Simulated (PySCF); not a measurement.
**phosphorous acid (PH3O3): runs on many settings**

Which settings matter for phosphorous acid (PH3O3) (`OP(O)O`)?

The runs use PySCF 2.14.0, with density-fitted response routines of our own; the level of theory stands in each step. All values are computed, except where a source is named. Atoms count from 0, in the outputs and in this text.

## 1. The starting structure

7 atoms, charge 0, multiplicity 1; geometry from: GFN2-xTB.

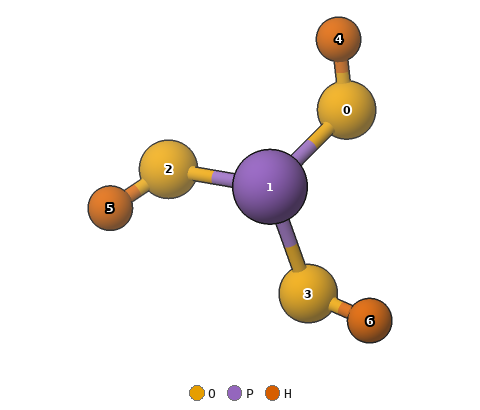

As it starts; oxygen amber, phosphorus purple, hydrogen orange, atoms numbered.

## 2. Nuclear shieldings: PBE0/pcSseg-1

Job settings and geometry (Å):

```
{"job": {"kind": "nmr", "xc": "PBE0", "basis": "pcSseg-1"}, "charge": 0, "multiplicity": 1}
O      1.110776    -0.820566    -0.410719
P      0.091445     0.012841     0.553494
O      0.080553     1.409642    -0.290365
O     -1.307019    -0.602661    -0.019894
H      2.035408    -0.624281    -0.272067
H     -0.475453     2.091884     0.080941
H     -1.532375    -1.461956     0.331532
```

Level: GIAO PBE0/pcSseg-1 NMR shielding, non-relativistic, gas phase.

Run with:

```
> OMP_NUM_THREADS=1 python probes_run.py task.json out
```

The driver reads the jobs from task.json and runs them one after another.

What it wrote:

```text
coarse grid: 6744 points
cycle   1  E = -568.2299780284  dE =  7.292e-01  |g| = 1.066e+00  |ddm| = 2.492e+00
cycle   2  E = -567.9777076341  dE =  2.523e-01  |g| = 1.584e+00  |ddm| = 1.517e+00
cycle   3  E = -568.4247837527  dE = -4.471e-01  |g| = 6.366e-02  |ddm| = 9.937e-01
cycle   4  E = -568.4256996427  dE = -9.159e-04  |g| = 1.872e-02  |ddm| = 8.447e-02
cycle   5  E = -568.4257773034  dE = -7.766e-05  |g| = 3.997e-03  |ddm| = 2.527e-02
cycle   6  E = -568.4257800069  dE = -2.703e-06  |g| = 2.326e-04  |ddm| = 2.852e-03
final grid: 61672 points
cycle   7  E = -568.4778752184  dE = -1.786e-05  |g| = 6.446e-03  |ddm| = 1.269e-02
cycle   8  E = -568.4778683760  dE =  6.842e-06  |g| = 8.943e-03  |ddm| = 7.886e-03
cycle   9  E = -568.4778815899  dE = -1.321e-05  |g| = 3.893e-04  |ddm| = 4.905e-03
cycle  10  E = -568.4778816192  dE = -2.930e-08  |g| = 8.864e-05  |ddm| = 4.486e-04
cycle  11  E = -568.4778816205  dE = -1.282e-09  |g| = 3.486e-05  |ddm| = 9.545e-05
cycle  12  E = -568.4778816207  dE = -1.880e-10  |g| = 1.252e-05  |ddm| = 2.771e-05
converged SCF energy = -568.4778816207

GIAO shielding tensors (ppm)
atom      isotropic    diamagn.    paramagn.     s11        s22        s33       span
  0 O      207.537     391.845    -184.308    111.306    228.519    282.787    171.481
  1 P      161.367     961.812    -800.446     97.645     97.829    288.627    190.981
  2 O      207.588     391.841    -184.253    111.315    228.530    282.919    171.603
  3 O      207.470     391.839    -184.369    111.273    228.400    282.737    171.464
  4 H       29.067      31.497      -2.430     22.197     24.853     40.151     17.954
  5 H       29.066      31.503      -2.437     22.198     24.850     40.151     17.953
  6 H       29.076      31.499      -2.423     22.205     24.869     40.155     17.950
```

It took 5.6 s on 1 thread of AMD EPYC 7R13, shared host; peak memory 0.4 GiB.

Shifts follow as δ = σ(reference) − σ, with reference shieldings (ppm) from runs at the same level and on the same kind of geometry: ¹H TMS 31.72, ¹⁷O H2O 336.1, ³¹P H3PO4 318.4. The references are single molecules in the gas phase, so shifts against H2O, NH3, PH3, H3PO4 or CFCl3 are not on the usual liquid scales and can be off by tens of ppm. Atoms listed in one row are averaged.

```csv
atoms,environment,σ (ppm),δ (ppm)
"H4, H5, H6",hydrogen on an oxygen bonded to P,29.07,2.65
"O0, O2, O3","oxygen bonded to P, H",207.5,128.5
P1,phosphorus bonded to 3 O,161.4,157.0
```

Charges from the same density, by scheme (e):

```csv
atoms,Mulliken,IAO,Hirshfeld,ESP fit
"O0, O2, O3",-0.52,-0.75,-0.27,-0.43
P1,0.82,1.14,0.29,0.03
```

IAO charges:

```csv
atom,value (e)
O0,-0.75
P1,1.14
O2,-0.75
O3,-0.75
H4,0.36
H5,0.36
H6,0.36
```

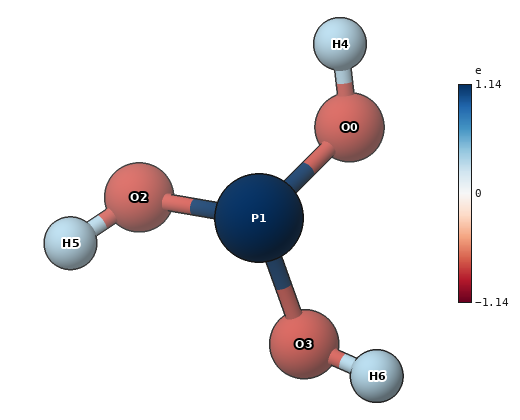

IAO charges, as colours on the atoms.

Mayer bond orders: O0–P1 0.99, P1–O2 0.99, P1–O3 0.99.

Orbitals, density, ELF and potential are computed afterwards from the orbital file.

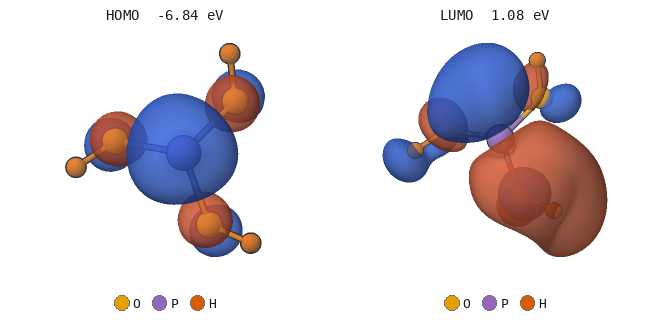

Frontier orbitals at PBE0/pcSseg-1; each surface holds 70 % of the orbital's density, blue and red mark the sign.

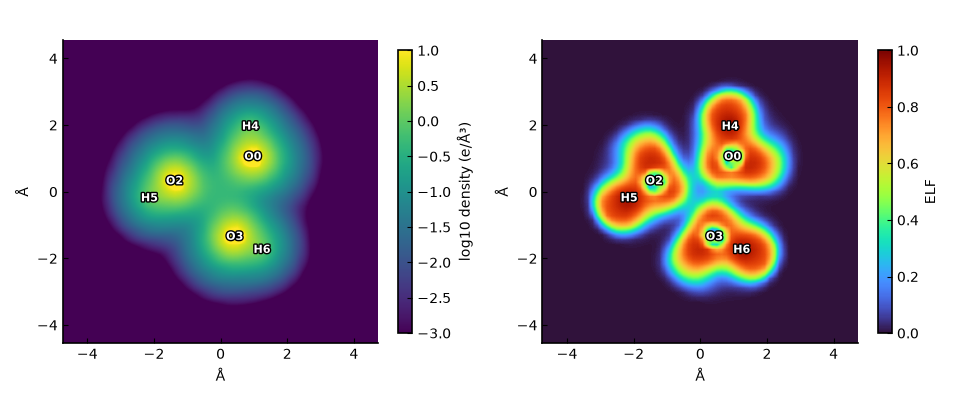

Density (left) and ELF (right) in a plane through or near 6 of the atoms.

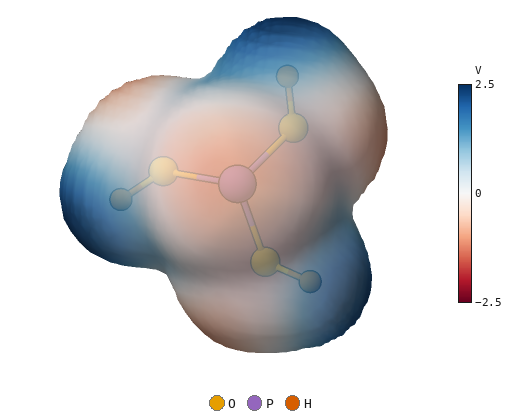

Electrostatic potential on the surface of density 0.002 e/bohr³; red is low, blue high. It runs from -1.63 V near O0 to 2.50 V near H4.

## 3. Ultraviolet spectrum: PBE0/def2-SVPD

Settings changed since step 2:

```diff
@@ -1,2 +1,2 @@
-{"job": {"kind": "nmr", "xc": "PBE0", "basis": "pcSseg-1"}, "charge": 0, "multiplicity": 1}
+{"job": {"kind": "uv", "xc": "PBE0", "basis": "def2-SVPD", "nstates": 6, "ntriplets": 2}, "charge": 0, "multiplicity": 1}
 O      1.110776    -0.820566    -0.410719
```

Method: TDDFT PBE0/def2-SVPD, vertical, gas phase, core orbitals frozen in the response.

What it wrote:

```text
coarse grid: 6744 points
cycle   1  E = -567.9979141799  dE =  6.896e-01  |g| = 9.911e-01  |ddm| = 2.935e+00
cycle   2  E = -567.6906446801  dE =  3.073e-01  |g| = 1.596e+00  |ddm| = 1.921e+00
cycle   3  E = -568.1813661618  dE = -4.907e-01  |g| = 5.529e-02  |ddm| = 1.166e+00
cycle   4  E = -568.1821163942  dE = -7.502e-04  |g| = 9.816e-03  |ddm| = 1.253e-01
cycle   5  E = -568.1821399114  dE = -2.352e-05  |g| = 3.597e-03  |ddm| = 3.032e-02
cycle   6  E = -568.1821429057  dE = -2.994e-06  |g| = 3.064e-04  |ddm| = 4.648e-03
final grid: 61672 points
cycle   7  E = -568.2634819353  dE = -1.838e-05  |g| = 5.891e-03  |ddm| = 3.309e-02
cycle   8  E = -568.2634740246  dE =  7.911e-06  |g| = 8.783e-03  |ddm| = 1.090e-02
cycle   9  E = -568.2634881844  dE = -1.416e-05  |g| = 2.787e-04  |ddm| = 6.204e-03
cycle  10  E = -568.2634882025  dE = -1.811e-08  |g| = 7.782e-05  |ddm| = 6.561e-04
cycle  11  E = -568.2634882036  dE = -1.080e-09  |g| = 4.252e-05  |ddm| = 1.436e-04
cycle  12  E = -568.2634882039  dE = -3.215e-10  |g| = 1.236e-05  |ddm| = 3.871e-05
converged SCF energy = -568.2634882039

Static polarisability (au): isotropic 40.130, principal 35.155 42.614 42.623

Singlet excitations
state   eV       nm        f      main configurations
  1   6.3399    195.6   0.11186   H->L 0.98
  2   6.3407    195.5   0.11179   H->L+1 0.98
  3   6.4128    193.3   0.00624   H->L+2 0.99
  4   7.8404    158.1   0.01774   H->L+3 0.96
  5   7.8424    158.1   0.01772   H->L+4 0.96
  6   8.1514    152.1   0.25079   H->L+5 0.97

Triplet excitations (Tamm-Dancoff, eV): 5.0421 5.0437
```

Run time: 5.6 s. Hardware: 1 thread of AMD EPYC 7R13, shared host; peak memory 0.49 GiB.

The orbitals next to the gap, with their largest atomic shares:

```csv
orbital,eV,atoms
HOMO−3,-10.04,"O0 34 %, O2 28 %, O3 27 %"
HOMO−2,-10.03,"O2 55 %, O0 27 %, P1 6 %"
HOMO−1,-10.03,"O3 55 %, O0 27 %, P1 6 %"
HOMO,-7.03,"P1 48 %, O0 17 %, O2 17 %"
LUMO,0.42,"O3 26 %, P1 26 %, O2 18 %"
LUMO+1,0.42,"P1 26 %, O0 25 %, O2 20 %"
LUMO+2,0.51,"O3 17 %, O2 17 %, O0 17 %"
```

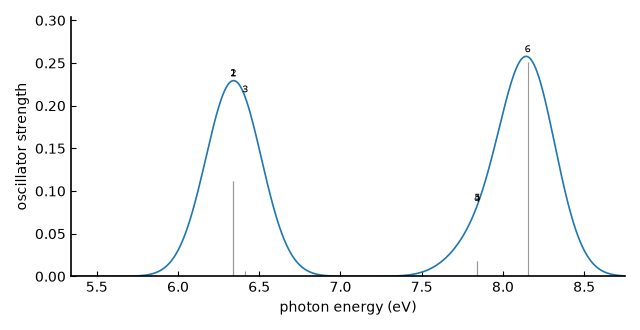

Absorption spectrum from the 6 singlet states computed; above the last one it falls off for lack of states. Lines are broadened to a width of 0.40 eV (Gaussian).

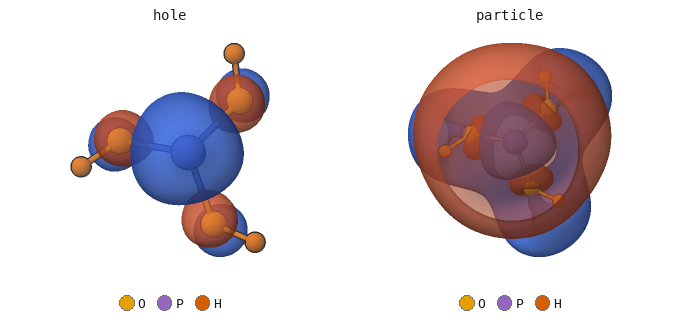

Leading natural transition orbitals of singlet state 6: the electron leaves the hole (left) for the particle orbital (right).

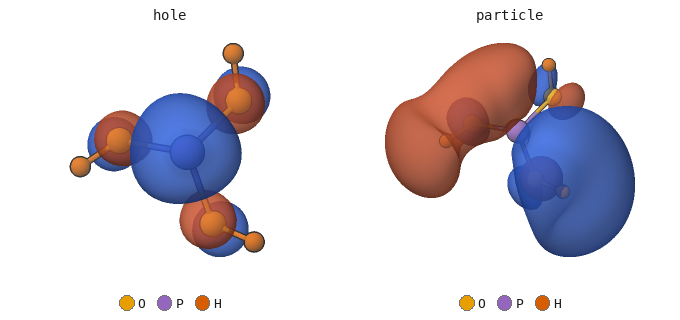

Leading natural transition orbitals of singlet state 1: the electron leaves the hole (left) for the particle orbital (right).

Ground-state properties from the same run:

```csv
property,computed
dipole moment (D),1.59
polarisability (Å³),5.95
HOMO–LUMO gap (eV),7.45
−ε(HOMO) (eV),7.03
```

(Part 1 of 2 ends here.)
